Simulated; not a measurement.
Run report: TlBi, Wannier-function calculation

The run: Wannier-function calculation of TlBi (P6₃mc, 4 atoms in the cell). Method and program: maximally localised Wannier functions of PBE bands, plane waves, PAW, no spin polarisation.

The structure was built on a prototype by a generator. The geometry comes from this level: r2SCAN. It belongs to a series of runs on one base structure; here: anion p. Figures and captions count atoms from 1; the log counts them from 0 in places.

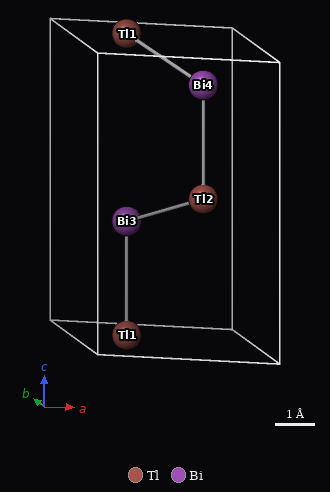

*The structure (ball-and-stick view of the cell of the calculation, seen slightly off an axis; atoms are numbered from 1 in the order of the input).*

Near neighbours in the crystal (not all of them lie inside the picture): Tl has 4 Bi at 2.99 to 3.01 Å; Bi has 4 Tl at 2.99 to 3.01 Å.

Input file
```yaml
crystal:
  lattice:
    - [4.8943821545, 0.0, 0.0]
    - [-2.4471910773, 4.2386592816, 0.0]
    - [0.0, 0.0, 7.9527334333]
  atoms:
    - { symbol: Tl, position: [0.3333333333, 0.6666666667, -0.0015499564] }
    - { symbol: Tl, position: [0.6666666667, 0.3333333333, 0.4984500436] }
    - { symbol: Bi, position: [0.3333333333, 0.6666666667, 0.3765499564] }
    - { symbol: Bi, position: [0.6666666667, 0.3333333333, 0.8765499564] }
kpoints:
  mp_grid: { grid: [6, 6, 4] }
  band_path:
    path:
      - [[0.0, 0.0, 0.0], [0.5, 4.065648249402e-17, -4.6298838661e-35], [0.3333333333333, 0.3333333333333, -4.185125645301e-35], [0.0, 0.0, 0.0], [-1.262791617596e-64, -3.619170859493e-53, 0.5], [0.5, 4.065648249402e-17, 0.5], [0.3333333333333, 0.3333333333333, 0.5], [-1.262791617596e-64, -3.619170859493e-53, 0.5]]
      - [[0.5, 4.065648249402e-17, 0.5], [0.5, 4.065648249402e-17, -4.6298838661e-35]]
      - [[0.3333333333333, 0.3333333333333, 0.5], [0.3333333333333, 0.3333333333333, -4.185125645301e-35]]
    npoints: 10
hamiltonian:
  xc: pbe
scf:
  occupations: { method: fermi_dirac, width: 0.02 }
  n_extra_bands: 6
output:
  forces: false
  stress: false
  eigenvalues: true
  wannier:
    kmesh: [6, 6, 2]
    projections: [{ species: Bi, l: p, shell: 6 }]
    minimise: true
    write_hr: true
    conv_tol: 1.0e-08
    max_iter: 3000
  write_density: true
  write_potential: true
  elf: true
  volumetric_format: npy
```

File wannier.win
```
! dft wannier90 interface
! projections by site (counted from 0) and shell: 2 6P, 3 6P
! states of the run's bands (counted from 1): 25-30
! their least projectability: 0.2672
num_bands = 6
num_wann  = 6
num_iter  = 2000
conv_tol = 1e-8
conv_window = 5
guiding_centres = true
shell_list = 2 1
write_hr = true

begin unit_cell_cart
Ang
        4.894382154484866   2.8867595119144107e-11                      0.0
       -2.447191077267433        4.238659281598673                      0.0
                      0.0                      0.0             7.9527334333
end unit_cell_cart

begin atoms_frac
Tl        0.3333333333333333       0.6666666666666666            -0.0015499564
Tl        0.6666666666666666       0.3333333333333333             0.4984500436
Bi        0.3333333333333333       0.6666666666666666             0.3765499564
Bi        0.6666666666666666       0.3333333333333333             0.8765499564
end atoms_frac

mp_grid = 6 6 2
```

Hardware: 4 threads of Arm Neoverse N1, 90 GiB of memory available, shared host.

Command:
```bash
dft run input.yaml --threads 4 --pin off --max-ram 3686MiB --backend cpu --events-out ev --progress --plain --runs-dir out
```

What the program printed
```
scf.n_extra_bands = 6 over 28 filled bands (N_el = 56.0): the run solves 34 bands
Engine: dft, aarch64-unknown-linux-gnu
Pseudopotentials: kind: paw
Pseudopotential: Tl, paw, valence charge 13, recommended cutoff 420 eV (normal), Tl.paw
Pseudopotential: Bi, paw, valence charge 15, recommended cutoff 420 eV (normal), Bi.paw
Functional definition: PBE
  parameter kappa = 0.804
  parameter beta = 0.06672455060314922
  exchange = pbe_x(kappa = kappa, mu = beta*pi^2/3)
  correlation = pbe_c(beta = beta)
Crystal: 4 atoms, lattice volume = 164.984 Å³
Basis set: ecut = 420 eV, 3273 PW (Γ)
Bands: 34, of which v1, the nominal top of the filled ones, is band 28 counted from 1 (27 counted from 0)
Symmetry: 12 space group operations
Space group: P63mc (ITA 186), of the structure as read, at distance tolerance 5.5e-5 Å
k-points: 21 of 144 (time reversal used)
Non-local potential: Tl, projectors of the file, l = 0: 2, l = 1: 2, l = 2: 2, l = 3: 1
Non-local potential: Bi, projectors of the file, l = 0: 2, l = 1: 2, l = 2: 2, l = 3: 2
PAW form: soft (Blöchl's): semilocal exchange-correlation on the pseudo side does not see the compensation charge
PAW one-centre angular grid: Tl, 590 points (default); XC on 64 Gauss nodes
PAW one-centre angular grid: Bi, 590 points (default); XC on 64 Gauss nodes
Initial density: superposition of atomic densities (neutral atoms: chi_scale 0, normalization atom), corrected by the library's trained network
Initial wavefunctions: pseudopotential atomic-orbital guess
Functional: x = pbe(κ = 0.804, μ = 0.2195149727645171), c = pbe(β = 0.06672455060314922)
SCF iter   1: F=—  HF=-47680.506805 eV  |F-HF|=—  |Δ(HF+E_count)|=         —  Δρ=1.77e-3  dr2=7.20e-3  ethr=1.77e-3  ⟨swp⟩=7.1  Hψ=3330  notcnv=0
preconditioner: auto → LDOS  [insulator: Δε(μ)=0.102 eV  Ē_g=16.352 eV  σ=0.020 eV  W_gap=0.71  n_scr=34 (ndim 8)  ℏωp=21.6 eV  f_vac=0.135  D(μ)=0.62/eV (n_scr^D=2)  ε∞_Penn≈2.8  β→1.0]
SCF iter   2: F=—  HF=-47680.506352 eV  |F-HF|=—  |Δ(HF+E_count)|=   4.54e-4  Δρ=9.86e-4  dr2=2.89e-3  ethr=1.29e-5  ⟨swp⟩=2.3  Hψ=1507  notcnv=0  defer=24
SCF iter   3: F=—  HF=-47680.505352 eV  |F-HF|=—  |Δ(HF+E_count)|=   1.00e-3  Δρ=3.34e-4  dr2=2.77e-4  ethr=5.15e-6  ⟨swp⟩=2.0  Hψ=1296  notcnv=0  defer=24
SCF iter   4: F=—  HF=-47680.505261 eV  |F-HF|=—  |Δ(HF+E_count)|=   9.04e-5  Δρ=4.94e-5  dr2=6.08e-6  ethr=4.95e-7  ⟨swp⟩=2.0  Hψ=1058  notcnv=0  defer=24
SCF iter   5: F=—  HF=-47680.505261 eV  |F-HF|=—  |Δ(HF+E_count)|=   1.97e-7  Δρ=1.51e-5  dr2=4.47e-7  ethr=1.08e-8  ⟨swp⟩=2.0  Hψ=1080  notcnv=0  defer=24
SCF iter   6: F=-47680.505261 eV  HF=-47680.505261 eV  |F-HF|=3.77e-9  |Δ(HF+E_count)|=   2.95e-8  Δρ=2.96e-6  dr2=9.82e-9  ethr=1.79e-10  ⟨swp⟩=6.7  Hψ=2580  notcnv=0
SCF 1 converged in 6 iterations: F = -47680.505261 eV  dr2 = 9.82e-9
  greatest PAW one-centre occupation: 0.987 electrons in one spin orbital (limit 2), on the Bi atom at site 2 (counted from 0), in its partial waves of l = 2
```

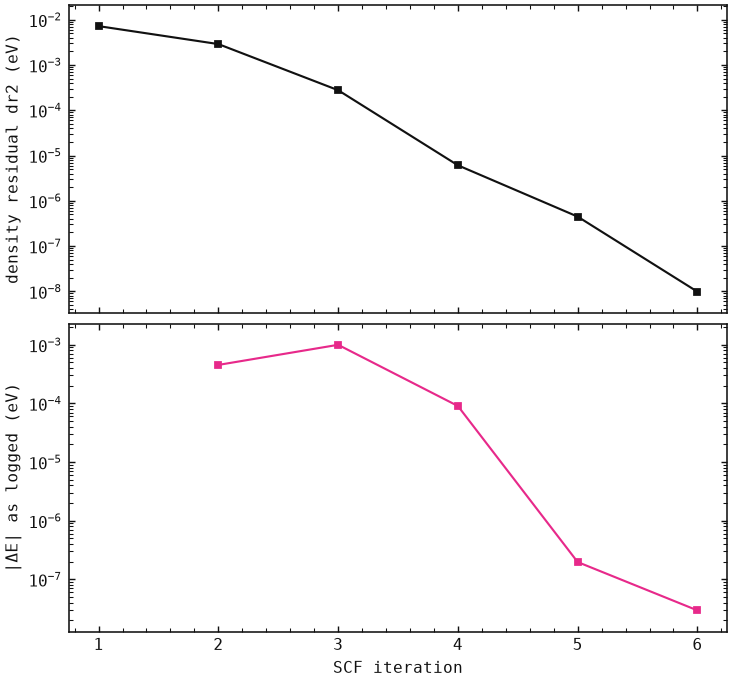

*Convergence of the self-consistent field: density residual dr2 and size of the energy change against the SCF iteration.*

The residual falls at every step.

```
NSCF: frozen V_eff on 93 k-points
NSCF: frozen V_eff on 17 k-points
WARN: eigensolver did not converge in 5 slots of this pass, the one above among them; of largest residual over every band (k=5): 2 band(s) unlocked (lowest unlocked band 32, counted from 0; max residual 2.18e-4 eV among the unlocked bands, 2.18e-4 eV over every band); of lowest unlocked band (k=3): band 32
the Wannier pass solved 17 of the 72 points of its mesh, and has the states at the others by symmetry: states obtained by the crystal's operations at points that were solved too leave a residual of 3.35e-13 eV (read by the count's bands and the next), within 6.67e-6 eV
NSCF: frozen V_eff on 17 k-points
the Wannier pass solved 17 of the 72 points of its mesh, and has the states at the others by symmetry: states obtained by the crystal's operations at points that were solved too leave a residual of 2.14e-13 eV (read by the count's bands and the next), within 6.67e-6 eV
SCF converged after 6 iterations
Free energy (F): -47680.505261 eV
Harris-Foulkes:  -47680.505261 eV  (|F-HF|=3.77e-9)
Internal energy: -47680.504463 eV  (E = F + TS)
E sigma→0 (E₀):  -47680.504862 eV
Entropy (-TS):   -0.000798 eV (-0.199 meV/atom)
Fermi energy:    6.739281 eV
--- Per-component energies (eV) ---
  E_band       = -380.715992
  E_kinetic    = 1275.650048
  E_local      = -6042.895759  (includes V_loc(G=0)·N_el)
  E_nonlocal   = 1752.057750
  E_hartree    = 2164.540755
  E_xc         = -759.973658
  E_vxc        = -568.143461  (∫ρ·V_xc dr)
  E_paw        = -41660.712062  (= ΣΔE_a)
  E_vpaw       = -1126.466320  (= ΣTr[D̂ρ^β])
  E_aug_tail   = -0.000815  (compensation charges beyond the density's cutoff)
  E_ewald      = -4409.170724
  E_smearing   = -0.000798  (= −TS)
  E_closure    = 0.000000  (closes the sum)
  Σ components = -47680.505261   (vs F -47680.505261, Δ=0.00e0)
--- Band table (eV; the first three rows and the last of 21) ---
  k-point 0: bands = ["-15.7872", "-15.7872", "-15.7869", "-15.7869", "-15.7836", "-15.7824", "-15.7652", "-15.7652", "-15.7621", "-15.7621", "-5.2322", "-4.8291", "-4.8083", "-4.8083", "-4.7886", "-4.7868", "-4.7868", "-4.7000", "-4.7000", "-4.6888", "-4.6888", "-3.4635", "0.6618", "3.4202", "5.8971", "5.9466", "5.9466", "6.9399", "6.9493", "6.9493", "9.6451", "9.6451", "9.9303", "11.0791"]
  k-point 1: bands = ["-15.7871", "-15.7871", "-15.7870", "-15.7870", "-15.7834", "-15.7825", "-15.7647", "-15.7647", "-15.7625", "-15.7625", "-5.2067", "-5.0053", "-4.8057", "-4.8057", "-4.7905", "-4.7905", "-4.6979", "-4.6979", "-4.6899", "-4.6899", "-4.5119", "-3.6742", "1.0489", "2.9355", "6.0635", "6.0635", "6.0749", "6.7587", "6.7587", "6.9769", "9.7775", "9.8508", "9.8508", "10.8286"]
  k-point 2: bands = ["-15.7870", "-15.7870", "-15.7870", "-15.7870", "-15.7830", "-15.7830", "-15.7636", "-15.7636", "-15.7636", "-15.7636", "-5.1316", "-5.1316", "-4.7986", "-4.7986", "-4.7986", "-4.7986", "-4.6935", "-4.6935", "-4.6935", "-4.6935", "-4.1062", "-4.1062", "1.9548", "1.9548", "6.3774", "6.3774", "6.3774", "6.3774", "6.5547", "6.5547", "10.3200", "10.3200", "10.3200", "10.3200"]
  k-point 20: bands = ["-15.7881", "-15.7881", "-15.7869", "-15.7869", "-15.7806", "-15.7806", "-15.7630", "-15.7630", "-15.7630", "-15.7630", "-5.2498", "-5.2498", "-4.7606", "-4.7606", "-4.7605", "-4.7605", "-4.7015", "-4.7015", "-4.7007", "-4.7007", "-3.1760", "-3.1760", "0.2821", "0.2821", "4.2508", "4.2508", "5.6378", "5.6378", "7.6518", "7.6518", "11.0020", "11.0020", "11.0524", "11.0524"]
Wannier search: line search 1 of at most 3000: gauge-dependent spread (as the search counts it) 4.4532718 Å², largest recent change 7.6e-1 Å² and fall left 4.7e-3 Å² against conv_tol 1.0e-8 Å², 0 stops escaped
```

File rho_z.tsv
```
# z_ang	rho[e/angstrom^3]
# format = dft-planar-average/11
# lattice	4.894382154	0.000000000	0.000000000
# lattice	-2.447191077	4.238659282	0.000000000
# lattice	0.000000000	0.000000000	7.952733433
# sites	4
# site	81	-0.000000000	2.825772854	-0.012326390
# site	81	2.447191077	1.412886427	3.964040327
# site	83	-0.000000000	2.825772854	2.994601428
# site	83	2.447191077	1.412886427	6.970968144
0.000000	5.932523e-1
0.147273	5.317563e-1
0.294546	4.365654e-1
0.441819	3.313531e-1
0.589091	2.351295e-1
0.736364	1.598204e-1
0.883637	1.086729e-1
1.030910	7.737288e-2
1.178183	5.991033e-2
1.325456	5.184171e-2
1.472728	5.013405e-2
1.620001	5.377353e-2
1.767274	6.299403e-2
1.914547	7.995344e-2
2.061820	1.075989e-1
2.209093	1.565352e-1
2.356365	2.408698e-1
2.503638	3.525443e-1
2.650911	4.687112e-1
2.798184	5.678962e-1
2.945457	6.348764e-1
3.092730	6.624146e-1
3.240003	6.580448e-1
3.387275	6.388370e-1
3.534548	6.201477e-1
3.681821	6.118933e-1
3.829094	6.116052e-1
3.976367	5.932523e-1
4.123640	5.317563e-1
4.270912	4.365654e-1
4.418185	3.313531e-1
4.565458	2.351295e-1
4.712731	1.598204e-1
4.860004	1.086729e-1
5.007277	7.737288e-2
5.154549	5.991033e-2
5.301822	5.184171e-2
5.449095	5.013405e-2
5.596368	5.377353e-2
5.743641	6.299403e-2
5.890914	7.995344e-2
6.038186	1.075989e-1
6.185459	1.565352e-1
6.332732	2.408698e-1
6.480005	3.525443e-1
6.627278	4.687112e-1
6.774551	5.678962e-1
6.921824	6.348764e-1
7.069096	6.624146e-1
7.216369	6.580448e-1
7.363642	6.388370e-1
7.510915	6.201477e-1
7.658188	6.118933e-1
7.805461	6.116052e-1
```

File v_z.tsv
```
# z_ang	v_es[eV]	v_tot[eV]
# format = dft-planar-average/11
# xc	pbe
# density_cutoff_ev	1680
# datasets	Tl=:simpson_from_first_knot:soft	Bi=:simpson_from_first_knot:soft
# lattice	4.894382154	0.000000000	0.000000000
# lattice	-2.447191077	4.238659282	0.000000000
# lattice	0.000000000	0.000000000	7.952733433
# sites	4
# site	81	-0.000000000	2.825772854	-0.012326390
# site	81	2.447191077	1.412886427	3.964040327
# site	83	-0.000000000	2.825772854	2.994601428
# site	83	2.447191077	1.412886427	6.970968144
0.000000	5.378225e-1	-9.960408e0
0.147273	1.424859e0	-8.584791e0
0.294546	2.386116e0	-7.017893e0
0.441819	3.545067e0	-5.133995e0
0.589091	4.953747e0	-2.917703e0
0.736364	6.503907e0	-5.570739e-1
0.883637	7.889229e0	1.554661e0
1.030910	8.823728e0	3.079889e0
1.178183	9.361318e0	3.999278e0
1.325456	9.653824e0	4.378311e0
1.472728	9.739621e0	4.401882e0
1.620001	9.627347e0	4.249682e0
1.767274	9.301846e0	3.782300e0
1.914547	8.725934e0	2.839584e0
2.061820	7.831382e0	1.411585e0
2.209093	6.495988e0	-5.706053e-1
2.356365	4.638965e0	-3.128945e0
2.503638	2.484448e0	-5.953414e0
2.650911	4.440244e-1	-8.592191e0
2.798184	-1.183472e0	-1.075182e1
2.945457	-2.325982e0	-1.236947e1
3.092730	-3.138367e0	-1.359079e1
3.240003	-3.629902e0	-1.442121e1
3.387275	-3.529821e0	-1.458715e1
3.534548	-2.751141e0	-1.394074e1
3.681821	-1.575378e0	-1.270503e1
3.829094	-4.252021e-1	-1.130293e1
3.976367	5.378225e-1	-9.960408e0
4.123640	1.424859e0	-8.584791e0
4.270912	2.386116e0	-7.017893e0
4.418185	3.545067e0	-5.133995e0
4.565458	4.953747e0	-2.917703e0
4.712731	6.503907e0	-5.570739e-1
4.860004	7.889229e0	1.554661e0
5.007277	8.823728e0	3.079889e0
5.154549	9.361318e0	3.999278e0
5.301822	9.653824e0	4.378311e0
5.449095	9.739621e0	4.401882e0
5.596368	9.627347e0	4.249682e0
5.743641	9.301846e0	3.782300e0
5.890914	8.725934e0	2.839584e0
6.038186	7.831382e0	1.411585e0
6.185459	6.495988e0	-5.706053e-1
6.332732	4.638965e0	-3.128945e0
6.480005	2.484448e0	-5.953414e0
6.627278	4.440244e-1	-8.592191e0
6.774551	-1.183472e0	-1.075182e1
6.921824	-2.325982e0	-1.236947e1
7.069096	-3.138367e0	-1.359079e1
7.216369	-3.629902e0	-1.442121e1
7.363642	-3.529821e0	-1.458715e1
7.510915	-2.751141e0	-1.394074e1
7.658188	-1.575378e0	-1.270503e1
7.805461	-4.252021e-1	-1.130293e1
```

File wannier.spreads.toml
```
omega_i_ang2 = 37.089586210082004
omega_d_ang2 = 0.3990881921679127
omega_od_ang2 = 4.019283713145308
omega_total_ang2 = 41.507958115395226
least_projectability = 0.2672211449162641
b_vectors_match_mmn = true
n_iter = 31
converged = true
rejected_fitted_steps = 0

[[wannier]]
r = [-0.09012850358080363, 2.773736008136707, 2.492792170802828]
spread = 6.562143887827736

[[wannier]]
r = [2.537321334678453, 1.464923615097224, 6.469159950077625]
spread = 6.56214490476431

[[wannier]]
r = [-0.15362358265824788, 3.2348562218297716, 3.225114614311615]
spread = 7.09591554187848

[[wannier]]
r = [2.6008159284659085, 1.0038036122449616, 7.20148108911212]
spread = 7.095915803998906

[[wannier]]
r = [2.1697325135065704, 1.750472513575435, 7.201480984947166]
spread = 7.095918502746059

[[wannier]]
r = [0.2774553581021046, 2.4881860075534483, 3.22511477522416]
spread = 7.095919474179645

[[curvature_check]]
after_line_search = 11
omega_tilde_before_ang2 = 4.429192885192069
krylov_steps = 32
lowest_ritz_value_ang2 = -0.12829870586438968
residual_ang2 = 5.4241194629141764e-15
settled = true
first_negative_step = 4
curvature_along_ang2 = -0.126080064564638
angle_rad = 0.2575477198203963
omega_tilde_after_ang2 = 4.422797128682475
outcome = "escaped"

[[curvature_check]]
after_line_search = 31
omega_tilde_before_ang2 = 4.41837190531322
krylov_steps = 28
lowest_ritz_value_ang2 = 0.16935279355836025
residual_ang2 = 1.2092587531709036e-9
settled = true
outcome = "no-negative-curvature"
```

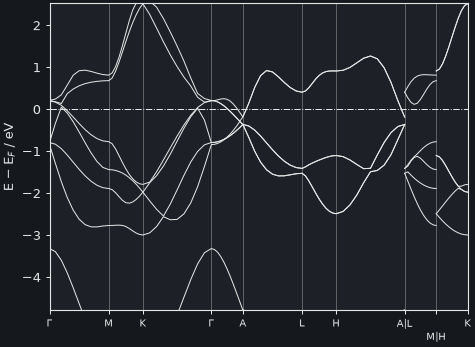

*Band structure along Γ–M–K–Γ–A–L–H–A|L–M|H–K, with energies from the Fermi level.*

Bands cross the Fermi level: a metal at this level of theory.

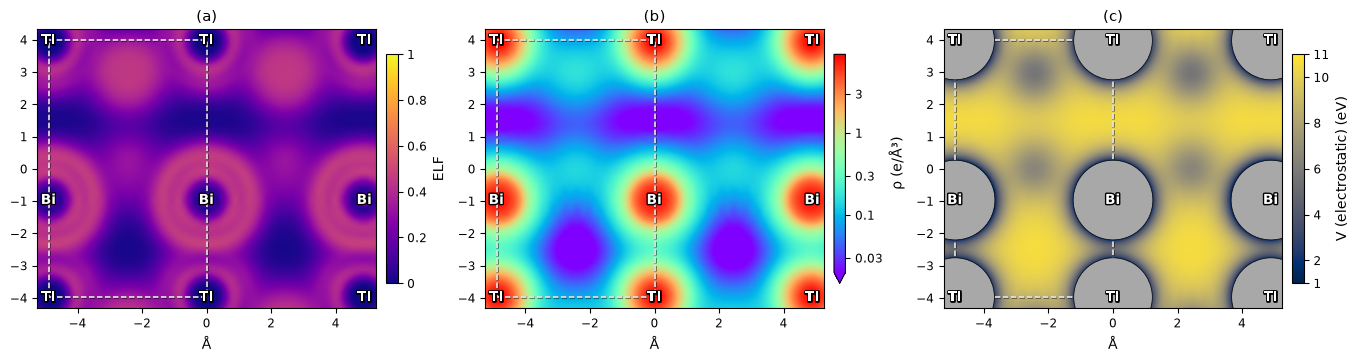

*(a) electron localisation function; (b) valence charge density (pseudo); (c) electrostatic potential (local pseudopotential plus Hartree) felt by an electron on the (100) plane of the conventional cell. Grey discs, where drawn, cover atomic cores.*

The section cuts through Tl and Bi sites. Tl–Bi (3.01 Å): ρ at the midpoint is about 0.28 e/Å³; the ELF is about 0.45 at the midpoint. Away from the nuclei the density in this plane falls to 0.01 e/Å³ at its lowest. Outside the cores the potential energy rises away from the atoms and is highest about 2.8 Å from the nearest atoms; outside the discs it spans about 9 eV, and its zero is arbitrary. In a PAW calculation such maps are meaningful between the atoms, not at the nuclei.

Summary

```json
{"quantity": "outcome", "value": "converged"}
{"quantity": "space group (tolerance 0.01 Å)", "value": "P6₃mc (186)"}
{"quantity": "electrons treated", "value": "56"}
{"quantity": "free energy", "value": "−47680.5053 eV"}
{"quantity": "total spread of the Wannier functions", "value": "41.508 Å²"}
{"quantity": "Fermi energy", "value": "6.739 eV"}
{"quantity": "band gap", "value": "none (metallic)"}
{"quantity": "wall time", "value": "21 s (CPU time 80 s)"}
{"quantity": "peak memory", "value": "0.61 GiB"}
```

Remarks

Warnings of the run: the eigensolver left some states unconverged. Spin–orbit coupling is left out, which matters for Bi and Tl.
